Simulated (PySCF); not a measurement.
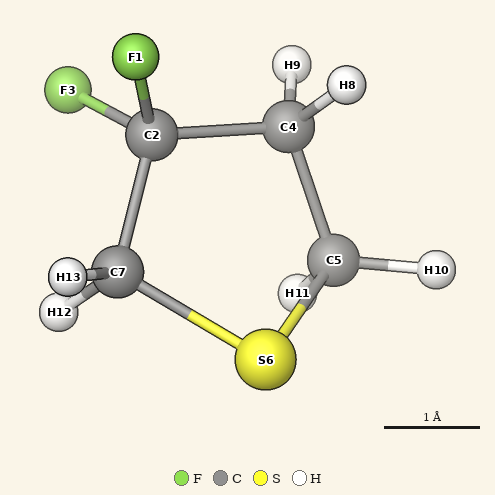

The structure as given in the input (ball-and-stick view, seen at a tilt; atoms are numbered from 1 in the order of the input). Bond lengths as drawn: C–C 1.52 to 1.53 Å, C–F 1.36 to 1.37 Å, C–H 1.09 Å and C–S 1.81 to 1.82 Å.

## C4H6F2S: a changed input and its effect

System: C4H6F2S, SMILES FC1(F)CCSC1.
Method of run A: GIAO CAM-B3LYP/pcSseg-1 NMR shielding, non-relativistic, gas phase (PySCF 2.14.0).

The geometry comes from this level: GFN2-xTB, coordinate held. Text and figures count atoms from 1; the logs count them from 0 in places.

The input, run A:
```
{"job": {"kind": "nmr", "xc": "CAM-B3LYP", "basis": "pcSseg-1", "every": 2, "pop": false}, "charge": 0, "multiplicity": 1}
F     -1.297719     1.550204     0.854000
C     -0.705599     0.741275    -0.066200
F     -1.025201     1.308864    -1.267670
C      0.814187     0.715965     0.134117
C      1.287118    -0.720855    -0.012943
S     -0.020037    -1.728347     0.757970
C     -1.284327    -0.672814    -0.002829
H      1.018845     1.081084     1.141936
H      1.291945     1.379834    -0.586281
H      2.224626    -0.912779     0.500924
H      1.372235    -1.014543    -1.059877
H     -1.494765    -1.024126    -1.014015
H     -2.191743    -0.702350     0.596343
```

The first line tells a small driver script what to run in PySCF; the rest is the geometry in Å.

Command:
```bash
OMP_NUM_THREADS=1 python <driver script> task.json out
```

Hardware: 1 CPU thread, shared host.

Output (run A):
```
coarse grid: 11864 points
cycle   1  E = -753.5765111904  dE =  1.118e+00  |g| = 7.778e-01  |ddm| = 3.201e+00
cycle   2  E = -753.5349298057  dE =  4.158e-02  |g| = 1.006e+00  |ddm| = 1.010e+00
cycle   3  E = -753.6859687426  dE = -1.510e-01  |g| = 5.219e-02  |ddm| = 5.225e-01
cycle   4  E = -753.6864500171  dE = -4.813e-04  |g| = 2.689e-02  |ddm| = 6.368e-02
cycle   5  E = -753.6866023420  dE = -1.523e-04  |g| = 4.526e-03  |ddm| = 2.418e-02
cycle   6  E = -753.6866079032  dE = -5.561e-06  |g| = 1.112e-03  |ddm| = 6.040e-03
final grid: 112024 points
cycle   7  E = -753.7499806598  dE = -2.894e-05  |g| = 5.271e-03  |ddm| = 1.519e-02
cycle   8  E = -753.7499786719  dE =  1.988e-06  |g| = 6.486e-03  |ddm| = 7.205e-03
cycle   9  E = -753.7499859543  dE = -7.282e-06  |g| = 3.430e-04  |ddm| = 3.765e-03
cycle  10  E = -753.7499859716  dE = -1.730e-08  |g| = 1.810e-04  |ddm| = 3.607e-04
cycle  11  E = -753.7499859782  dE = -6.624e-09  |g| = 3.529e-05  |ddm| = 1.417e-04
cycle  12  E = -753.7499859785  dE = -2.738e-10  |g| = 7.560e-06  |ddm| = 4.512e-05
converged SCF energy = -753.7499859785

GIAO shielding tensors (ppm)
atom      isotropic    diamagn.    paramagn.     s11        s22        s33       span
  0 F      276.797     473.574    -196.777    183.718    313.691    332.983    149.265
  1 C       42.497     240.838    -198.341     31.599     44.482     51.410     19.811
  2 F      274.520     474.564    -200.045    179.911    311.263    332.384    152.473
  3 C      137.635     249.047    -111.412    116.219    135.210    161.476     45.257
  4 C      149.524     249.054     -99.530    119.878    158.135    170.560     50.682
  5 S      482.816    1054.955    -572.139    262.862    424.935    760.652    497.790
  6 C      137.695     251.041    -113.346    112.379    132.157    168.549     56.170
  7 H       29.296      29.815      -0.519     25.012     28.555     34.320      9.308
  8 H       29.234      29.491      -0.258     25.066     27.782     34.853      9.787
  9 H       29.205      29.063       0.142     24.318     26.110     37.186     12.868
 10 H       28.719      30.094      -1.375     23.240     27.160     35.758     12.519
 11 H       28.445      29.883      -1.438     22.787     28.176     34.371     11.584
 12 H       28.572      28.921      -0.349     24.566     26.723     34.427      9.861
```

For run B the input was changed thus:
```diff
-F     -1.297719     1.550204     0.854000
-C     -0.705599     0.741275    -0.066200
-F     -1.025201     1.308864    -1.267670
-C      0.814187     0.715965     0.134117
-C      1.287118    -0.720855    -0.012943
-S     -0.020037    -1.728347     0.757970
-C     -1.284327    -0.672814    -0.002829
-H      1.018845     1.081084     1.141936
-H      1.291945     1.379834    -0.586281
-H      2.224626    -0.912779     0.500924
-H      1.372235    -1.014543    -1.059877
-H     -1.494765    -1.024126    -1.014015
-H     -2.191743    -0.702350     0.596343
+F     -1.349798     1.575646     0.703290
+C     -0.740048     0.713649    -0.163561
+F     -1.078607     1.180793    -1.395668
+C      0.782367     0.737339     0.025133
+C      1.321431    -0.691837     0.053038
+S      0.015150    -1.794738    -0.593124
+C     -1.275574    -0.696502     0.042535
+H      1.007646     1.260719     0.954582
+H      1.213930     1.302251    -0.801897
+H      1.553919    -1.013500     1.068222
+H      2.199604    -0.822551    -0.573376
+H     -2.199821    -0.858825    -0.507228
+H     -1.432446    -0.875854     1.107051
```

What does this change do to the results?

With the same method and basis, run B lies 0.6 kcal/mol higher. The HOMO goes from −8.15 to −8.10 eV. The dipole moment goes from 1.69 to 2.02 D. Of all shieldings, the largest change is that of S6, by +15.6 ppm. The number of SCF iterations is the same.

Output (run B):
```
coarse grid: 11864 points
cycle   1  E = -753.5756660182  dE =  1.112e+00  |g| = 7.768e-01  |ddm| = 3.199e+00
cycle   2  E = -753.5345204881  dE =  4.115e-02  |g| = 1.004e+00  |ddm| = 1.020e+00
cycle   3  E = -753.6850464930  dE = -1.505e-01  |g| = 5.240e-02  |ddm| = 5.275e-01
cycle   4  E = -753.6855363239  dE = -4.898e-04  |g| = 2.654e-02  |ddm| = 6.381e-02
cycle   5  E = -753.6856840243  dE = -1.477e-04  |g| = 4.627e-03  |ddm| = 2.402e-02
cycle   6  E = -753.6856897648  dE = -5.740e-06  |g| = 1.151e-03  |ddm| = 6.245e-03
final grid: 112024 points
cycle   7  E = -753.7489577943  dE = -2.917e-05  |g| = 5.123e-03  |ddm| = 1.537e-02
cycle   8  E = -753.7489559505  dE =  1.844e-06  |g| = 6.279e-03  |ddm| = 7.001e-03
cycle   9  E = -753.7489628202  dE = -6.870e-06  |g| = 3.357e-04  |ddm| = 3.725e-03
cycle  10  E = -753.7489628363  dE = -1.609e-08  |g| = 1.794e-04  |ddm| = 3.568e-04
cycle  11  E = -753.7489628427  dE = -6.492e-09  |g| = 3.513e-05  |ddm| = 1.378e-04
cycle  12  E = -753.7489628430  dE = -2.740e-10  |g| = 7.407e-06  |ddm| = 4.691e-05
converged SCF energy = -753.7489628430

GIAO shielding tensors (ppm)
atom      isotropic    diamagn.    paramagn.     s11        s22        s33       span
  0 F      283.612     473.695    -190.083    169.965    321.376    359.494    189.529
  1 C       42.813     240.818    -198.005     27.267     49.849     51.323     24.057
  2 F      276.026     474.206    -198.181    205.445    274.177    348.454    143.009
  3 C      142.111     248.724    -106.613    114.503    137.366    174.464     59.961
  4 C      153.267     248.431     -95.165    119.653    165.038    175.109     55.457
  5 S      498.399    1054.828    -556.429    274.619    428.437    792.141    517.523
  6 C      139.265     251.140    -111.875    113.687    138.147    165.962     52.275
  7 H       29.321      29.950      -0.630     24.618     28.463     34.880     10.262
  8 H       29.107      29.470      -0.363     24.640     28.464     34.217      9.576
  9 H       28.551      29.691      -1.141     22.484     27.246     35.922     13.439
 10 H       29.096      29.041       0.055     24.178     26.189     36.920     12.742
 11 H       28.738      28.874      -0.136     24.816     26.469     34.930     10.114
 12 H       28.608      30.126      -1.518     23.076     27.956     34.794     11.718
```

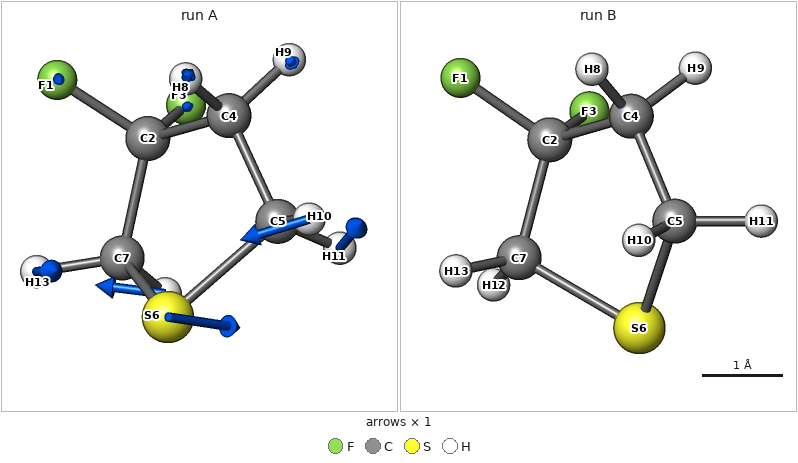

The two input geometries at one scale (ball-and-stick view, seen at a tilt). The blue arrows on the first give the shifts of the atoms after the best rigid fit, at true length. The largest move after the best rigid fit is that of S6, 1.39 Å. Largest moves by element: S 1.39 Å, H 0.95 Å, F 0.12 Å, C 0.09 Å. Among the contacts that change: C4–C5 1.520 → 1.528 Å, C2–C7 1.529 → 1.522 Å, C2–F3 1.367 → 1.360 Å, C5–S6 1.822 → 1.828 Å.

The two runs side by side:

| quantity | run A | run B |
| --- | --- | --- |
| outcome | converged | converged |
| total energy (hartree) | −753.749986 | −753.748963 |
| HOMO (eV) | −8.15 | −8.10 |
| LUMO (eV) | 1.64 | 1.66 |
| dipole moment (D) | 1.69 | 2.02 |
| shielding of F1 (ppm) | 276.8 | 283.6 |
| shielding of F3 (ppm) | 274.5 | 276.0 |
| shielding of C4 (ppm) | 137.6 | 142.1 |
| shielding of C5 (ppm) | 149.5 | 153.3 |
| shielding of S6 (ppm) | 482.8 | 498.4 |
| shielding of C7 (ppm) | 137.7 | 139.3 |
| shielding of H10 (ppm) | 29.2 | 28.6 |
| SCF iterations | 12 | 12 |
| basis functions | 156 | 156 |
| wall time (shared host) | 20 s | 19 s |

Hardware for the timed runs behind this: one thread of Arm Neoverse V1. The machines were shared with other jobs.
